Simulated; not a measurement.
# Geometry relaxation of C2H7Al2Cl (part 1 of 2)

C2H7Al2Cl, SMILES [CH3][Al]([AlH2])[CH2]Cl, computed with RKS r2SCAN-D4/6-31G.

It belongs to a series of runs on one base structure; here: end point B relaxed. Figures and captions count atoms from 1; the log counts them from 0 in places.

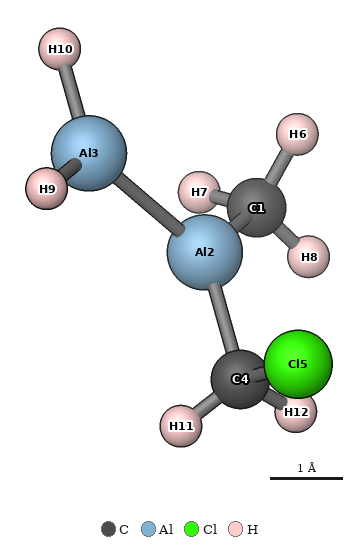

*The structure as given in the input (ball-and-stick view, seen at a tilt; atoms are numbered from 1 in the order of the input). Sticks mark near contacts.*

Bond lengths as drawn: Al–Al 2.47 Å, Al–C 1.95 to 1.99 Å, Al–H 1.61 to 1.63 Å, C–Cl 1.78 Å and C–H 1.06 to 1.19 Å.

The input
```yaml
crystal:
  periodic: [false, false, false]
  atoms:
    - { symbol: C, position_ang: [-1.6541, 0.2327, 1.074] }
    - { symbol: Al, position_ang: [-0.0162, -0.0212, 0.0539] }
    - { symbol: Al, position_ang: [1.7143, 1.7361, 0.0235] }
    - { symbol: C, position_ang: [0.3387, -1.7034, -0.9521] }
    - { symbol: Cl, position_ang: [0.5024, -1.3546, -2.6896] }
    - { symbol: H, position_ang: [-2.2169, 1.1916, 0.6617] }
    - { symbol: H, position_ang: [-1.4427, 0.4327, 2.1399] }
    - { symbol: H, position_ang: [-2.3218, -0.5912, 0.941] }
    - { symbol: H, position_ang: [3.08072, 1.55457, -0.85421] }
    - { symbol: H, position_ang: [1.46804, 3.1319, 0.78338] }
    - { symbol: H, position_ang: [1.1519, -2.233, -0.533] }
    - { symbol: H, position_ang: [-0.6058, -2.3574, -0.8093] }
basis:
  gaussian: { orbitals: "6-31G" }
hamiltonian:
  xc: r2scan
  dispersion: d4
relax:
  f_tol: 0.015
  max_steps: 40
output:
  orbitals: {}
```

Run as:
```bash
dft run input.yaml --threads 1 --pin off --max-ram 2048MiB --backend cpu --events-out ev --progress --plain --runs-dir out
```

Output
```
The last accepted step is kept in [file] (removed where the run ends without a failure and the disk answers)
Engine: dft, aarch64-unknown-linux-gnu
Functional definition: r2SCAN
  parameter k0 = 0.174
  parameter k1 = 0.065
  parameter a1 = 4.9479
  exchange = r2scan_x(k0 = k0, k1 = k1, a1 = a1)
  correlation = r2scan_c
954 factors; integrals over basis functions are off by at most 1.9e-4 eV
mean field evaluation 1: about -27888.7176 eV, gradient 5.7e1 eV
mean field evaluation 2: about -27856.2260 eV, gradient 9.3e1 eV
mean field evaluation 4: about -27896.8620 eV, gradient 4.3e0 eV
mean field evaluation 8: about -27896.9184 eV, gradient 1.8e-1 eV
mean field -27896.91852628 eV, -1025.1928466301 hartree, gradient 3.1e-5 eV, S^2 0.000000; 0 other end points of the search recorded, 0 dependent functions left out
the calculation of the forces begins
reference -27896.91854141 eV, -1025.1928471864 hartree; 31, 31 occupied and 40, 40 virtual orbitals, 954 factors
relax step   1: F+E_penalty+E_count = -27896.98387543 eV  Δ(F+E_penalty+E_count) = +0.000e0 eV  max|allowed force component| = 3.373e0 eV/Å  Δτ_max = 0.0000 Å  (25 SCF iters, accepted)
these checks for a lower state are left out or cut short: starts, cluster_reference, orbital_swaps, neighbouring_geometries, increment
954 factors; integrals over basis functions are off by at most 1.7e-4 eV
mean field evaluation 16: about -27897.2542 eV, gradient 5.2e0 eV
mean field -27897.38055997 eV, -1025.2098260551 hartree, gradient 2.4e-5 eV, S^2 0.000000; 0 other end points of the search recorded, 0 dependent functions left out
[... from here on the field's lines of each further geometry are left out, up to the last ...]
relax step   2: F+E_penalty+E_count = -27897.44449682 eV  Δ(F+E_penalty+E_count) = -4.606e-1 eV  max|allowed force component| = 1.585e0 eV/Å  Δτ_max = 0.1937 Å  (26 SCF iters, accepted)
relax step   3: F+E_penalty+E_count = -27897.56378440 eV  Δ(F+E_penalty+E_count) = -1.193e-1 eV  max|allowed force component| = 2.192e-1 eV/Å  Δτ_max = 0.2000 Å  (27 SCF iters, accepted)
relax step   4: F+E_penalty+E_count = -27897.56965511 eV  Δ(F+E_penalty+E_count) = -5.871e-3 eV  max|allowed force component| = 2.127e-1 eV/Å  Δτ_max = 0.1519 Å  (26 SCF iters, accepted)
relax step   5: F+E_penalty+E_count = -27897.60429168 eV  Δ(F+E_penalty+E_count) = -3.464e-2 eV  max|allowed force component| = 1.884e-1 eV/Å  Δτ_max = 0.1358 Å  (26 SCF iters, accepted)
relax step   6: F+E_penalty+E_count = -27897.62935915 eV  Δ(F+E_penalty+E_count) = -2.507e-2 eV  max|allowed force component| = 3.767e-1 eV/Å  Δτ_max = 0.1963 Å  (27 SCF iters, accepted)
relax step   7: F+E_penalty+E_count = -27897.63973128 eV  Δ(F+E_penalty+E_count) = -1.037e-2 eV  max|allowed force component| = 4.061e-1 eV/Å  Δτ_max = 0.1625 Å  (26 SCF iters, accepted)
relax step   8: F+E_penalty+E_count = -27897.64784112 eV  Δ(F+E_penalty+E_count) = -8.110e-3 eV  max|allowed force component| = 1.675e-1 eV/Å  Δτ_max = 0.1758 Å  (26 SCF iters, accepted)
relax step   9: F+E_penalty+E_count = -27897.51342679 eV  Δ(F+E_penalty+E_count) = +1.344e-1 eV  max|allowed force component| = 6.306e-1 eV/Å  Δτ_max = 0.2000 Å  (28 SCF iters, rejected (line search))
relax step  10: F+E_penalty+E_count = -27897.65193430 eV  Δ(F+E_penalty+E_count) = -4.093e-3 eV  max|allowed force component| = 6.995e-2 eV/Å  Δτ_max = 0.0999 Å  (26 SCF iters, accepted)
relax step  11: F+E_penalty+E_count = -27897.65296472 eV  Δ(F+E_penalty+E_count) = -1.030e-3 eV  max|allowed force component| = 2.355e-2 eV/Å  Δτ_max = 0.0225 Å  (25 SCF iters, accepted)
relax step  12: F+E_penalty+E_count = -27897.65324497 eV  Δ(F+E_penalty+E_count) = -2.803e-4 eV  max|allowed force component| = 1.011e-2 eV/Å  Δτ_max = 0.0227 Å  (24 SCF iters, accepted)
relax step  13: F+E_penalty+E_count = -27897.65334668 eV  Δ(F+E_penalty+E_count) = -1.017e-4 eV  max|allowed force component| = 1.989e-2 eV/Å  Δτ_max = 0.0255 Å  (24 SCF iters, accepted)
relax step  14: F+E_penalty+E_count = -27897.65341638 eV  Δ(F+E_penalty+E_count) = -6.970e-5 eV  max|allowed force component| = 3.318e-2 eV/Å  Δτ_max = 0.0282 Å  (24 SCF iters, accepted)
relax step  15: F+E_penalty+E_count = -27897.65348137 eV  Δ(F+E_penalty+E_count) = -6.500e-5 eV  max|allowed force component| = 2.962e-2 eV/Å  Δτ_max = 0.0157 Å  (25 SCF iters, accepted)
relax step  16: F+E_penalty+E_count = -27897.65352356 eV  Δ(F+E_penalty+E_count) = -4.219e-5 eV  max|allowed force component| = 3.945e-2 eV/Å  Δτ_max = 0.0442 Å  (24 SCF iters, accepted)
relax step  17: F+E_penalty+E_count = -27897.65313362 eV  Δ(F+E_penalty+E_count) = +3.899e-4 eV  max|allowed force component| = 9.580e-2 eV/Å  Δτ_max = 0.0507 Å  (24 SCF iters, rejected (line search))
relax step  18: F+E_penalty+E_count = -27897.65361805 eV  Δ(F+E_penalty+E_count) = -9.449e-5 eV  max|allowed force component| = 3.740e-2 eV/Å  Δτ_max = 0.0194 Å  (24 SCF iters, accepted)
relax step  19: F+E_penalty+E_count = -27897.65369798 eV  Δ(F+E_penalty+E_count) = -7.993e-5 eV  max|allowed force component| = 2.818e-2 eV/Å  Δτ_max = 0.0068 Å  (21 SCF iters, accepted)
relax step  20: F+E_penalty+E_count = -27897.65377994 eV  Δ(F+E_penalty+E_count) = -8.196e-5 eV  max|allowed force component| = 1.168e-2 eV/Å  Δτ_max = 0.0157 Å  (24 SCF iters, accepted)
relax step  21: F+E_penalty+E_count = -27897.65385936 eV  Δ(F+E_penalty+E_count) = -7.942e-5 eV  max|allowed force component| = 1.886e-2 eV/Å  Δτ_max = 0.0358 Å  (23 SCF iters, accepted)
relax step  22: F+E_penalty+E_count = -27897.65390314 eV  Δ(F+E_penalty+E_count) = -4.378e-5 eV  max|allowed force component| = 3.134e-2 eV/Å  Δτ_max = 0.0340 Å  (23 SCF iters, accepted)
relax step  23: F+E_penalty+E_count = -27897.65397303 eV  Δ(F+E_penalty+E_count) = -6.989e-5 eV  max|allowed force component| = 5.887e-3 eV/Å  Δτ_max = 0.0111 Å  (21 SCF iters, accepted)
the calculation of the forces begins
reference -27897.58787608 eV, -1025.2174447817 hartree; 31, 31 occupied and 40, 40 virtual orbitals, 954 factors
relax step  24: F+E_penalty+E_count = -27897.65405894 eV  Δ(F+E_penalty+E_count) = -8.591e-5 eV  max|allowed force component| = 1.094e-2 eV/Å  Δτ_max = 0.0310 Å  (23 SCF iters, accepted)
954 factors; integrals over basis functions are off by at most 1.7e-4 eV
mean field evaluation 160: about -27897.5877 eV, gradient 2.3e-1 eV
```

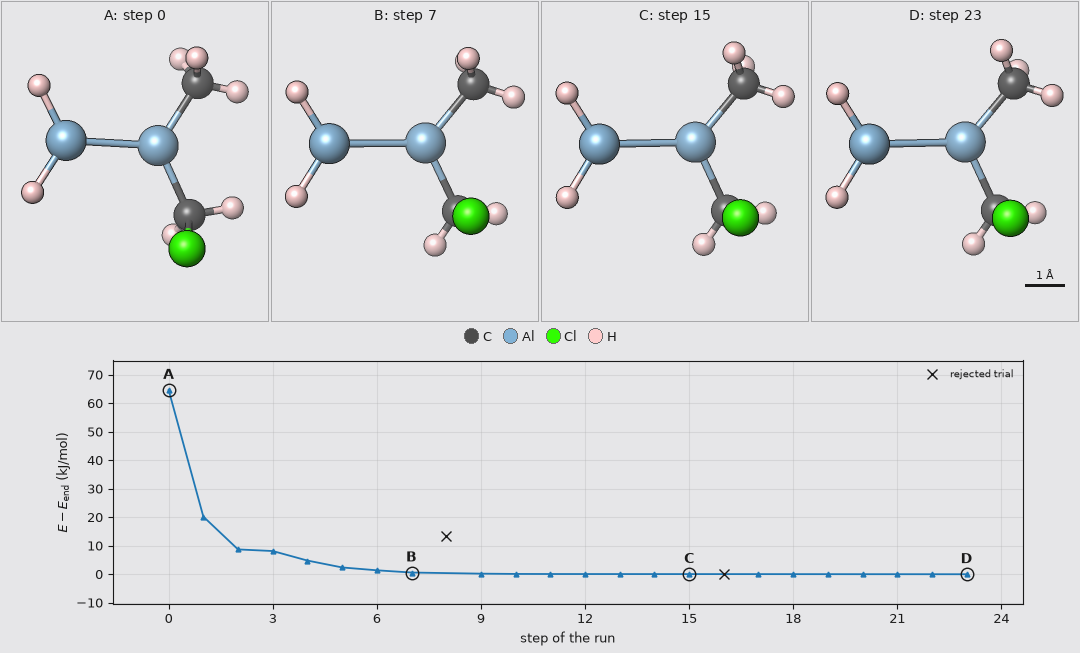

*Frames of the relaxation (ball-and-stick view, seen at a tilt) above the curves, on which the letters mark them (the first geometry is step 0 here and step 1 in the log).*

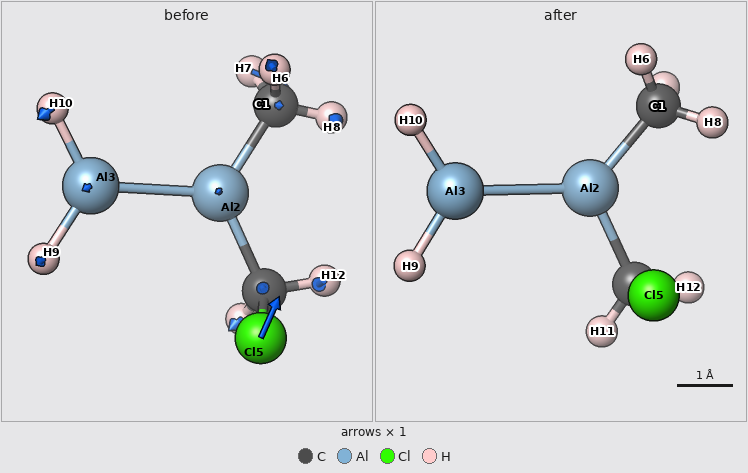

*Before (left) and after (right) the relaxation, at one scale (ball-and-stick view, seen at a tilt). The blue arrows give the displacements, at true length.*

Cl5 moves most after the best rigid fit: 0.87 Å. Largest moves by element: Cl 0.87 Å, H 0.78 Å, C 0.34 Å, Al 0.22 Å. Distances before and after: C4–Cl5 1.780 → 1.975 Å, Al2–Al3 2.467 → 2.602 Å, C1–H6 1.186 → 1.097 Å, C4–H12 1.158 → 1.093 Å. Among the angles that change: Al2–C4–Cl5 110.1° → 87.5°, Al2–C4–H12 105.6° → 120.7°, Al2–C4–H11 111.1° → 122.0°. Over 23 geometry steps the energy falls by 64.7 kJ/mol. The largest force component goes from 3.4 to 0.011 eV/Å. The line search rejected the trial steps at points 8, 16 (counted from 0) and went back. (Atoms are counted from 1 in the order of the input.)

```
mean field -27897.58786100 eV, -1025.2174442274 hartree, gradient 8.6e-5 eV, S^2 0.000000; 1 other end points of the search recorded, 0 dependent functions left out
the calculation of the forces begins
reference -27897.58787608 eV, -1025.2174447817 hartree; 31, 31 occupied and 40, 40 virtual orbitals, 954 factors
Total energy: -27897.65407403 eV, -1025.2198775113 hartree
Atom 0 at    -1.800341     0.209828     0.952185 Å, force     0.000424    -0.005317     0.004151 eV/Å
Atom 1 at     0.013169     0.036264     0.181964 Å, force    -0.002286     0.000492     0.000076 eV/Å
Atom 2 at     1.900406     1.808671    -0.074238 Å, force     0.001322     0.002270     0.002170 eV/Å
Atom 3 at     0.391846    -1.764525    -0.618629 Å, force     0.000165    -0.000247    -0.002396 eV/Å
Atom 4 at    -0.227086    -1.030600    -2.345093 Å, force     0.000560     0.000355     0.001358 eV/Å
Atom 5 at    -2.137975     1.251480     1.014070 Å, force     0.001083    -0.009677     0.000807 eV/Å
Atom 6 at    -1.827582    -0.207531     1.971208 Å, force    -0.004250     0.006689    -0.010940 eV/Å
Atom 7 at    -2.526649    -0.353968     0.349566 Å, force     0.005163     0.007046     0.007374 eV/Å
Atom 8 at     3.318806     1.440568    -0.761820 Å, force    -0.001631     0.000799     0.002268 eV/Å
Atom 9 at     1.764456     3.338475     0.436572 Å, force     0.000231    -0.002784    -0.004416 eV/Å
Atom 10 at     1.408736    -2.101767    -0.829235 Å, force    -0.000129     0.000192    -0.000102 eV/Å
Atom 11 at    -0.279227    -2.608125    -0.437378 Å, force    -0.000653     0.000183    -0.000351 eV/Å
Dipole moment:    -0.032281    -0.267652     0.448997 e Å
```

Trajectory as extended XYZ (Å, eV, eV/Å), 9 of the 24 frames kept, from step=1 to step=24
```
12
Properties=species:S:1:pos:R:3:forces:R:3 step=1 energy=-27896.98388
C    -1.6541    0.2327    1.0740   -0.6744   2.3172  -0.6766
Al   -0.0162   -0.0212    0.0539   -0.0558  -0.2589  -0.0476
Al    1.7143    1.7361    0.0235    0.8312   0.6183  -0.4009
C     0.3387   -1.7034   -0.9521   -3.3731  -0.6161   2.2856
Cl    0.5024   -1.3546   -2.6896    0.4385   0.3366  -1.9028
H    -2.2169    1.1916    0.6617    1.0336  -1.6667   0.8218
H    -1.4427    0.4327    2.1399   -0.1968  -0.1024  -0.2052
H    -2.3218   -0.5912    0.9410   -0.7763  -0.7532   0.2257
H     3.0807    1.5546   -0.8542   -0.0778   0.1331   0.2050
H     1.4680    3.1319    0.7834    0.1244   0.1543   0.0766
H     1.1519   -2.2330   -0.5330    1.2938  -0.8373  -0.0026
H    -0.6058   -2.3574   -0.8093    1.4328   0.6751  -0.3790
```

Cost: the r2SCAN-D4/6-31G relaxation behind this (12 atoms in its input) took 2.9 min on one thread (processor not recorded). The program was a development build.
